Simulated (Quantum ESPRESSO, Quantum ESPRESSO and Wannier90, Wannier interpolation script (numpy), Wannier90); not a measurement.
**Berry curvature and Hall response of 1T ScF2 monolayer**

Aim: the intrinsic anomalous Hall and Nernst conductivities of 1T ScF2 monolayer, and how far they are converged.

Program: Quantum ESPRESSO and Wannier90. Level of theory: PBE, plane waves, spinors with spin–orbit coupling; Wannier interpolation. Results are calculated unless marked as measured.

### 1. Starting point

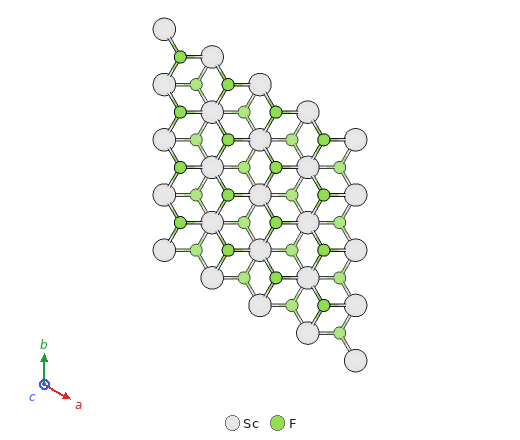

The starting structure, seen from above (scandium white, fluorine green). 4×4×1 cells are drawn. Some periodic images of atoms are drawn too.

The cell holds 3 atoms: 1 Sc and 2 F. Its edges and angles: a = 3.114 Å, b = 3.114 Å, c = 15.620 Å, α = 90.0°, β = 90.0°, γ = 120.0°. own sheet built from covalent radii, 13 A of vacuum; start for a relaxation. Vacuum lies along c.

 

### 2. Coarse relaxation

The built sheet is only a guess, so atoms and in-plane cell are relaxed first, cheaply: no spin–orbit coupling and a coarse mesh. The height of the cell is held.

Contents of relax.in:

```
&control
  calculation = 'vc-relax', prefix = 'w', outdir = './tmp', pseudo_dir = './pseudo', forc_conv_thr = 2e-03, etot_conv_thr = 1e-5, nstep = 45
/
&system
  ibrav = 0, nat = 3, ntyp = 2
  ecutwfc = 76
  occupations = 'smearing', smearing = 'fd', degauss = 0.003675
  nspin = 2
  starting_magnetization(1) = 0.136
/
&electrons
  conv_thr = 1e-09, mixing_beta = 0.4, electron_maxstep = 100
/
&ions
/
&cell
  cell_dofree = '2Dxy', press_conv_thr = 2.0
/
CELL_PARAMETERS angstrom
 3.1144400000 0.0000000000 0.0000000000
 -1.5572200000 2.6971840000 0.0000000000
 0.0000000000 0.0000000000 15.6200000000
ATOMIC_SPECIES
 Sc 1.0 Sc.upf
 F 1.0 F.upf
ATOMIC_POSITIONS crystal
 Sc 0.0000000000 0.0000000000 0.5000000000
 F 0.3333333300 0.6666666700 0.5838546100
 F 0.6666666700 0.3333333300 0.4161453900
K_POINTS automatic
 6 6 1 0 0 0
```

Launch:

```console
OMP_NUM_THREADS=1 mpirun -n 4 pw.x -nk 4 -in relax.in > relax.out
```

Log:

```text
[excerpt: banner, timings and solver notes left out]
Program PWSCF v.7.5 starts
     bravais-lattice index     =            0
     lattice parameter (alat)  =       5.8854  a.u.
     unit-cell volume          =     885.4584 (a.u.)^3
     number of atoms/cell      =            3
     number of atomic types    =            2
     number of electrons       =        25.00
     number of Kohn-Sham states=           17
[...]
Called by *egterg:
     Called by h_psi:
                                        0.00s GPU  (    2196 calls)
     General routines
     Parallel routines
=------------------------------------------------------------------------------=
   JOB DONE.
=------------------------------------------------------------------------------=
=------------------------------------------------------------------------------=
   JOB DONE.
=------------------------------------------------------------------------------=
[key lines of the parts left out:]
!    total energy              =    -195.76519400 Ry
total magnetization       =     0.83 Bohr mag/cell
the Fermi energy is     0.9869 ev
convergence has been achieved in  16 iterations
```

It took 3.4 min on 4 MPI ranks of Arm Neoverse V1, shared host.

Over 11 geometries the lattice constant goes from 3.114 to 3.191 Å and the thickness between the outer atoms from 2.62 to 2.34 Å; the total force ends at 0.006 eV/Å.

### 3. Relaxation

A finer mesh and a tighter force limit carry the relaxation on; a new start also renews the basis for the changed cell.

Contents of relax.in:

```
&control
  calculation = 'vc-relax', prefix = 'w', outdir = './tmp', pseudo_dir = './pseudo', forc_conv_thr = 4e-04, etot_conv_thr = 1e-5, nstep = 45
/
&system
  ibrav = 0, nat = 3, ntyp = 2
  ecutwfc = 76
  occupations = 'smearing', smearing = 'fd', degauss = 0.003675
  nspin = 2
  starting_magnetization(1) = 0.136
/
&electrons
  conv_thr = 1e-09, mixing_beta = 0.4, electron_maxstep = 100
/
&ions
/
&cell
  cell_dofree = '2Dxy', press_conv_thr = 0.5
/
CELL_PARAMETERS angstrom
 3.1912102990 0.0000000000 0.0000000000
 -1.5956051495 2.7636691877 0.0000000000
 0.0000000000 0.0000000000 15.6200000000
ATOMIC_SPECIES
 Sc 1.0 Sc.upf
 F 1.0 F.upf
ATOMIC_POSITIONS crystal
 Sc -0.0000000000 0.0000000000 0.5000000000
 F 0.3333333333 0.6666666667 0.5747468606
 F 0.6666666667 0.3333333333 0.4252531394
K_POINTS automatic
 8 8 1 0 0 0
```

Log:

```text
[excerpt: banner, timings and solver notes left out]
[banner, memory and clock lines left out]
     bravais-lattice index     =            0
     lattice parameter (alat)  =       6.0305  a.u.
     unit-cell volume          =     929.6492 (a.u.)^3
     number of atoms/cell      =            3
     number of atomic types    =            2
     number of electrons       =        25.00
[...]
-0.00004092  -0.00000000   0.00000000           -6.02       -0.00        0.00
   0.00000000  -0.00004092   0.00000000            0.00       -6.02        0.00
  -0.00000000  -0.00000000   0.00001520           -0.00       -0.00        2.24
     XML data file, charge density, pseudopotentials, collected wavefunctions
                                        0.00s GPU  (    2794 calls)
                                        0.00s GPU  (    2794 calls)
[key lines of the parts left out:]
!    total energy              =    -195.76270649 Ry
total magnetization       =     0.00 Bohr mag/cell
the Fermi energy is     0.9629 ev
convergence has been achieved in  28 iterations
```

Elapsed: 3.9 min, on 4 MPI ranks; 16 min of CPU time.

Over 11 geometries the lattice constant goes from 3.191 to 3.225 Å and the thickness between the outer atoms from 2.34 to 2.29 Å; the total force ends at 0.19 eV/Å.

### 4. SCF on spinors

Anomalous and spin Hall currents need spin–orbit coupling here, so the states are spinors from the start. The run fixes the density and the energy scale for the windows of the Wannier step. With the coupling on, the direction of the moments lowers the symmetry and decides which components may be finite.

Starting order: parallel moments, majority spin along (0.00, 0.00, 1.00).

Contents of scf.in:

```
&control
  calculation = 'scf', prefix = 'w', outdir = './tmp', pseudo_dir = './pseudo'
/
&system
  ibrav = 0, nat = 3, ntyp = 2
  ecutwfc = 71
  occupations = 'smearing', smearing = 'fd', degauss = 0.003675
  nbnd = 39
  noncolin = .true., lspinorb = .true.
  starting_magnetization(1) = 0.136, angle1(1) = 0.0000, angle2(1) = 0.0000
/
&electrons
  conv_thr = 1e-09, mixing_beta = 0.4, mixing_mode = 'plain', electron_maxstep = 100
/
CELL_PARAMETERS angstrom
 3.22534843 0.00000000 0.00000000
 -1.61267422 2.79323368 0.00000000
 0.00000000 0.00000000 15.62000000
ATOMIC_SPECIES
 Sc 1.0 Sc.upf
 F 1.0 F.upf
ATOMIC_POSITIONS crystal
 Sc 0.00000000 0.00000000 0.50000000
 F 0.33333333 0.66666667 0.57337605
 F 0.66666667 0.33333333 0.42662395
K_POINTS automatic
 8 8 1 0 0 0
```

Launch:

```console
OMP_NUM_THREADS=1 mpirun -n 4 pw.x -nk 4 -in scf.in > scf.out
```

Log:

```text
[excerpt: banner, timings and solver notes left out]
[banner, memory and clock lines left out]
     bravais-lattice index     =            0
     lattice parameter (alat)  =       6.0950  a.u.
     unit-cell volume          =     949.6456 (a.u.)^3
     number of atoms/cell      =            3
     number of atomic types    =            2
     number of electrons       =        25.00
     number of Kohn-Sham states=           39
     kinetic-energy cutoff     =      71.0000  Ry
     charge density cutoff     =     284.0000  Ry
     scf convergence threshold =      1.0E-09
     mixing beta               =       0.4000
     number of iterations used =            8  plain     mixing
     Exchange-correlation= PBE
                           (   1   4   3   4   0   0   0)
     Noncollinear calculation with spin-orbit
     celldm(1)=   6.095025  celldm(2)=   0.000000  celldm(3)=   0.000000
     celldm(4)=   0.000000  celldm(5)=   0.000000  celldm(6)=   0.000000
     crystal axes: (cart. coord. in units of alat)
               a(1) = (   1.000000   0.000000   0.000000 )
               a(2) = (  -0.500000   0.866025   0.000000 )
               a(3) = (   0.000000   0.000000   4.842888 )
     reciprocal axes: (cart. coord. in units 2 pi/alat)
               b(1) = (  1.000000  0.577350 -0.000000 )
               b(2) = (  0.000000  1.154701  0.000000 )
               b(3) = (  0.000000 -0.000000  0.206488 )
     PseudoPot. # 1 for Sc read from file:
     ./pseudo/Sc.upf
     Pseudo is Norm-conserving + core correction, Zval = 11.0
     Generated using ONCVPSP code by D. R. Hamann
     PseudoPot. # 2 for F  read from file:
     ./pseudo/F.upf
     Pseudo is Norm-conserving + core correction, Zval =  7.0
     Generated using ONCVPSP code by D. R. Hamann
     atomic species   valence    mass     pseudopotential
     Sc               11.00     1.00000     Sc( 1.00)
     F                 7.00     1.00000     F ( 1.00)
     12 Sym. Ops., with inversion, found
   Cartesian axes
     site n.     atom                  positions (alat units)
         1        Sc     tau(   1) = (   0.0000000   0.0000000   2.4214438  )
         2        F      tau(   2) = (  -0.0000000   0.5773503   2.7767958  )
         3        F      tau(   3) = (   0.5000000   0.2886751   2.0660918  )
     number of k points=    10  Fermi-Dirac smearing, width (Ry)=  0.0037
                       cart. coord. in units 2pi/alat
        k(    1) = (   0.0000000   0.0000000   0.0000000), wk =   0.0156250
[... cut ...]
     0.1328   1.0623   2.1318   2.4174   2.7489   3.1069   3.4439   3.5811
     3.8103   4.1353   5.5435   6.1675   7.1539   7.2066   7.4316
          k = 0.1250 0.2165 0.0000 (  9590 PWs)   bands (ev):
   -50.3259 -49.6431 -29.3581 -29.3245 -28.8732 -28.6534 -28.5204 -28.0895
   -25.5474 -25.4307 -25.3093 -25.2111  -7.9547  -7.8730  -7.7968  -7.7654
    -7.5833  -7.5058  -7.1820  -7.1084  -6.9043  -6.8344  -6.6014  -6.5528
     0.7727   1.3037   1.8403   1.8527   1.9837   2.3812   2.6645   2.8086
     2.9035   3.0671   3.6099   3.9279   4.1888   4.3125   4.3735
          k = 0.1250 0.3608 0.0000 (  9598 PWs)   bands (ev):
   -50.3043 -49.6213 -29.5435 -29.2461 -28.9640 -28.7491 -28.5331 -28.1754
   -25.4966 -25.4103 -25.2663 -25.1278  -8.0667  -7.9151  -7.8561  -7.7389
    -7.5163  -7.4382  -7.2671  -7.1856  -7.0771  -6.9998  -6.6787  -6.6246
     0.5458   1.4655   1.5324   2.1940   2.2089   2.9267   3.0952   3.2901
     3.3351   3.7249   4.3039   4.6421   5.1885   5.2609   5.5702
          k = 0.1250 0.5052 0.0000 (  9608 PWs)   bands (ev):
   -50.2889 -49.6059 -29.6837 -29.2138 -29.0240 -28.8484 -28.4179 -28.2446
   -25.6102 -25.5397 -25.1098 -24.9568  -8.3026  -8.1411  -7.7874  -7.6688
    -7.4061  -7.3297  -7.1831  -7.1585  -7.0992  -7.0855  -6.8627  -6.8008
     0.3662   1.3066   1.8861   2.2361   2.5867   3.1521   3.2554   3.5000
     3.6160   3.9727   5.7689   6.2330   6.6825   6.7353   7.2159
          k = 0.2500 0.4330 0.0000 (  9580 PWs)   bands (ev):
   -50.2889 -49.6059 -29.6057 -29.2143 -29.0946 -28.7699 -28.4924 -28.3192
   -25.4589 -25.3641 -25.2370 -25.0957  -8.0856  -7.9515  -7.8394  -7.6916
    -7.5374  -7.4557  -7.2484  -7.1800  -7.1706  -7.0855  -6.8320  -6.7712
     0.7943   1.3303   1.8529   2.0367   2.1927   3.0475   3.2741   3.4003
     3.6069   3.8010   5.8603   6.2044   6.4427   6.4966   7.0588
          k = 0.2500 0.5774 0.0000 (  9606 PWs)   bands (ev):
   -50.2826 -49.5995 -29.6155 -29.2075 -29.1600 -28.7575 -28.4867 -28.3869
   -25.4453 -25.3423 -25.2235 -25.0851  -8.0545  -7.9142  -7.8746  -7.7435
    -7.5801  -7.4790  -7.2074  -7.1366  -7.1144  -7.0458  -6.9809  -6.9135
     0.8728   1.5946   1.8380   1.8672   2.4595   2.6671   3.3542   3.4870
     3.7047   3.8573   7.4275   7.8457   7.9335   8.0719   8.0787
     the Fermi energy is     1.0492 ev
!    total energy              =    -195.74900789 Ry
     estimated scf accuracy    <          2.6E-10 Ry
     smearing contrib. (-TS)   =      -0.00050941 Ry
     internal energy E=F+TS    =    -195.74849848 Ry
     The total energy is F=E-TS. E is the sum of the following terms:
     one-electron contribution =    -816.64203796 Ry
     hartree contribution      =     412.09140571 Ry
     xc contribution           =     -38.55321613 Ry
     ewald contribution        =     247.35534990 Ry
     total magnetization       =    -0.00     0.00     0.95 Bohr mag/cell
     absolute magnetization    =     0.95 Bohr mag/cell
     convergence has been achieved in  12 iterations
     XML data file, charge density, pseudopotentials, collected wavefunctions
                                        0.00s GPU  (     183 calls)
                                        0.00s GPU  (     183 calls)
```

It took 56 s on 4 MPI ranks; 3.7 min of CPU time.

Read from the output:

```yaml
fermi_energy: 1.049 eV
magnetization: 0, 0, 0.95 μB
absolute_magnetization: 0.95 μB
```

Spin moment in the sphere by atom:

```
atom  x (μB)  y (μB)  z (μB)   size
 Sc1   0.000   0.000   0.525  0.525
  F2   0.000   0.000   0.030  0.030
  F3   0.000   0.000   0.030  0.030
```

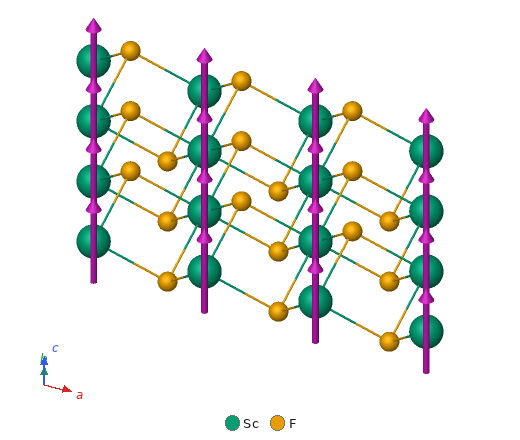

Spin moment in the sphere as arrows, the longest 0.525 μB. 3×3×1 cells are drawn. Some periodic images of atoms are drawn too.

The run ends ferromagnetic, in the typed pattern.

### 5. Reference path

A path that lies mostly off the mesh serves as the test of the interpolation.

Contents of bands.in:

```
&control
  calculation = 'bands', prefix = 'w', outdir = './tmp', pseudo_dir = './pseudo', verbosity = 'low'
/
&system
  ibrav = 0, nat = 3, ntyp = 2
  ecutwfc = 71
  occupations = 'smearing', smearing = 'fd', degauss = 0.003675
  nbnd = 39
  noncolin = .true., lspinorb = .true.
  starting_magnetization(1) = 0.136, angle1(1) = 0.0000, angle2(1) = 0.0000
/
&electrons
  conv_thr = 1e-09, mixing_beta = 0.4, mixing_mode = 'plain', electron_maxstep = 100, diago_full_acc = .true.
/
CELL_PARAMETERS angstrom
 3.22534843 0.00000000 0.00000000
 -1.61267422 2.79323368 0.00000000
 0.00000000 0.00000000 15.62000000
ATOMIC_SPECIES
 Sc 1.0 Sc.upf
 F 1.0 F.upf
ATOMIC_POSITIONS crystal
 Sc 0.00000000 0.00000000 0.50000000
 F 0.33333333 0.66666667 0.57337605
 F 0.66666667 0.33333333 0.42662395
K_POINTS crystal_b
4
 0.00000000 0.00000000 0.00000000 10
 0.50000000 -0.00000000 0.00000000 10
 0.33333333 0.33333333 0.00000000 10
 0.00000000 0.00000000 0.00000000 10
```

Launch:

```console
OMP_NUM_THREADS=1 mpirun -n 4 pw.x -nk 4 -in bands.in > bands.out
```

Log:

```text
[excerpt: banner, timings and solver notes left out]
[banner, memory and clock lines left out]
     bravais-lattice index     =            0
     lattice parameter (alat)  =       6.0950  a.u.
     unit-cell volume          =     949.6456 (a.u.)^3
     number of atoms/cell      =            3
     number of atomic types    =            2
     number of electrons       =        25.00
     number of Kohn-Sham states=           39
     kinetic-energy cutoff     =      71.0000  Ry
     charge density cutoff     =     284.0000  Ry
     Exchange-correlation= PBE
[...]
2.8215   2.9373   3.4043   3.4588   3.5216   3.5888   3.7401
          k = 0.0000 0.0000 0.0000 (  9613 PWs)   bands (ev):
   -50.3499 -49.6673 -29.4464 -29.1905 -28.7361 -28.6863 -28.2316 -27.9314
   -25.8819 -25.8208 -25.1439 -25.0285  -8.1893  -8.0293  -7.6693  -7.6366
    -7.5813  -7.5474  -6.7798  -6.7465  -6.6850  -6.6614  -6.6462  -6.6075
     1.1467   1.1632   1.1708   1.5211   1.5844   2.0089   2.2626   2.2721
     2.8520   2.9333   3.3895   3.3955   3.4562   3.5229   3.7250
     XML data file, pseudopotentials, collected wavefunctions
                                        0.00s GPU  (     298 calls)
                                        0.00s GPU  (     298 calls)
```

The job ended after 98 s (4 MPI ranks; 6.6 min of CPU time).

### 6. States on the Wannier mesh

This interface needs every point of a uniform mesh, without symmetry, and many empty states for the outer window.

Contents of nscf.in:

```
&control
  calculation = 'nscf', prefix = 'w', outdir = './tmp', pseudo_dir = './pseudo', verbosity = 'low'
/
&system
  ibrav = 0, nat = 3, ntyp = 2
  ecutwfc = 71
  occupations = 'smearing', smearing = 'fd', degauss = 0.003675
  nbnd = 102
  noncolin = .true., lspinorb = .true.
  starting_magnetization(1) = 0.136, angle1(1) = 0.0000, angle2(1) = 0.0000
  nosym = .true., noinv = .true.
/
&electrons
  conv_thr = 1e-09, mixing_beta = 0.4, mixing_mode = 'plain', electron_maxstep = 100, diago_full_acc = .true.
/
CELL_PARAMETERS angstrom
 3.22534843 0.00000000 0.00000000
 -1.61267422 2.79323368 0.00000000
 0.00000000 0.00000000 15.62000000
ATOMIC_SPECIES
 Sc 1.0 Sc.upf
 F 1.0 F.upf
ATOMIC_POSITIONS crystal
 Sc 0.00000000 0.00000000 0.50000000
 F 0.33333333 0.66666667 0.57337605
 F 0.66666667 0.33333333 0.42662395
K_POINTS crystal
25
 0.0000000000 0.0000000000 0.0000000000 0.04000000
 0.0000000000 0.2000000000 0.0000000000 0.04000000
 0.0000000000 0.4000000000 0.0000000000 0.04000000
 ... (the rest of the uniform mesh)
```

Launch:

```console
OMP_NUM_THREADS=1 mpirun -n 4 pw.x -nk 4 -in nscf.in > nscf.out
```

Log:

```text
[excerpt: banner, timings and solver notes left out]
[banner, memory and clock lines left out]
     bravais-lattice index     =            0
     lattice parameter (alat)  =       6.0950  a.u.
     unit-cell volume          =     949.6456 (a.u.)^3
     number of atoms/cell      =            3
     number of atomic types    =            2
     number of electrons       =        25.00
     number of Kohn-Sham states=          102
     kinetic-energy cutoff     =      71.0000  Ry
     charge density cutoff     =     284.0000  Ry
[...]
14.4363  14.4495  14.5178  14.5736  15.2557  15.4713  15.5820  15.6658
    16.8309  16.9623  17.0164  17.1034  17.6188  17.8234  18.2266  18.3273
    18.9952  19.0115  19.1922  19.2516  20.3824  20.5122  20.6968  20.8824
    21.1284  21.2548  21.7416  21.8819  23.0614  23.1807  23.2316  23.2591
    23.7692  23.8713  24.0181  24.1065  24.3392  24.4045
     the Fermi energy is     1.0448 ev
     (compare with:     1.0492 eV, computed in scf)
     XML data file, pseudopotentials, collected wavefunctions
                                        0.00s GPU  (     391 calls)
                                        0.00s GPU  (     391 calls)
```

Wall time 5.4 min (4 MPI ranks).

### 7. The interface to Wannier90

Overlaps between neighbouring points give spreads and the position operator; the spin matrices serve the spin current.

Contents of pw2wan.in:

```
&inputpp
  outdir = './tmp', prefix = 'w', seedname = 'w'
  write_mmn = .true., write_amn = .true., write_spn = .true., spn_formatted = .true.
/
```

Launch:

```console
OMP_NUM_THREADS=1 mpirun -n 4 pw2wannier90.x -in pw2wan.in > pw2wannier90.out
```

Log:

```text
[excerpt: banner, timings and solver notes left out]
[banner, memory and clock lines left out]
     Reading nscf_save data
     ./tmp/w.save/
     IMPORTANT: XC functional enforced from input :
     Exchange-correlation= PBE
                           (   1   4   3   4   0   0   0)
     Any further DFT definition will be discarded
     Please, verify this is what you really want
     Reading collected, re-writing distributed wavefunctions
      Spin CASE ( non-collinear )
  Wannier mode is: standalone
  -----------------
  *** Reading nnkp
  -----------------
[...]
0.000000    0.000000    2.421444  2  1  1    1.000000
[... cut ...]
  *** Compute  A projections
  Number of local k points =       25
  AMN calculated
  ---------------
  *** Compute  M
  ---------------
  Number of local k points =       25
  MMN calculated
  ------------------
  *** Compute  Spin
  ------------------
  Number of local k points =       25
  SPIN calculated
  *** Orbital terms are not computed
  *** SHC terms are not computed
  ----------------
  *** Write bands
  ----------------
  *** Plot info is not printed
  *** Parity info is not printed
  ------------
  *** Stop pp
  ------------
     Internal routines:
     Internal routines:
```

Run time: 46 s. Hardware: 4 MPI ranks; 3.1 min of CPU time.

(Continued in part 2 of 3.)

[Logs and program files are shortened in this print: banners, set-up blocks, solver, clock and traceback lines can be left out without a mark of their own.]

[Logs are printed without paths, hosts, clocks, repeated set-up lines and the standing remarks that a program may print on its own settings, such as how far it seeks lower states.]

[Hosts, paths, dates, database ids (printed as entryN), source tags and the programs' standing remarks are cut or masked in the printed files.]

[Where a cell is said to come from a database of computed structures, the database is the Materials Project.]

[Lattice constants of own cells that a recipe calls measured were typed without a cited source.]
